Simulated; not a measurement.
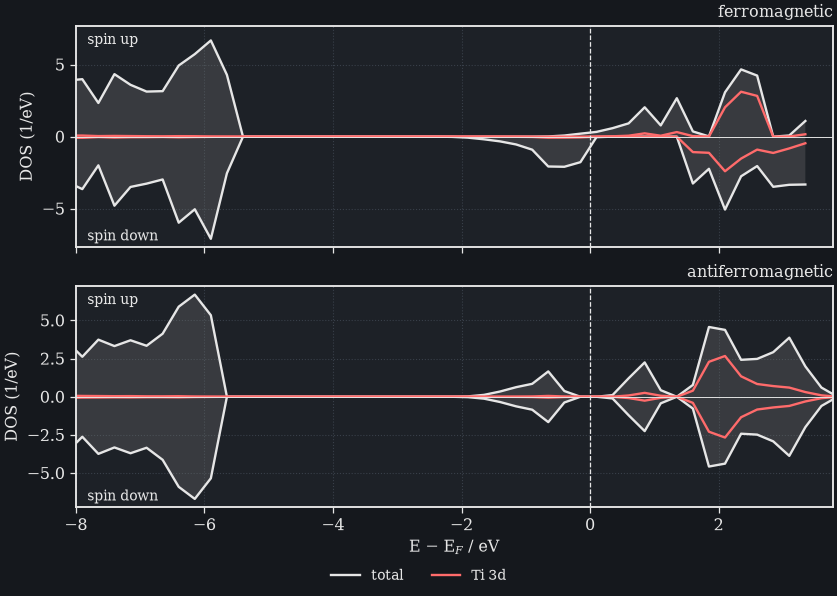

Spin-resolved densities of states of TiBe$_{2}$F$_{6}$, space group P-3m1 (No. 164), 9 atoms in the cell, in two magnetic states on the same cell (spin down negative; each from its own Fermi level). Method: DFT with PBE, PAW plane waves, on-site exact exchange 0.17 on Ti d, spin-polarised, 4×4×5 k mesh, Fermi-Dirac smearing of 0.1 eV.

Question: How does the magnetic order change the electronic structure?

Answer: Ferromagnetic: net moment 1.7 μB, local moments 1.7 μB in all, metal; antiferromagnetic: net moment 0.0 μB, local moments 1.6 μB in all, gap 0.64 eV.

Question: Which of these states is lowest in energy?

Answer: The two lowest lie within 7 meV an atom, the antiferromagnetic one lower, which is too close to call at this level.

The structure was built from a prototype or by substitution, so it need not be a known phase. The atoms aren't at rest in this cell (largest force 10.3 eV/Å), so the relaxed material can differ.

Timing: of two timed runs behind this (inputs of 9 atoms), the shorter took 44 s of wall time and the longer 72 s, on 2 threads (processor not recorded). The program was a development build.
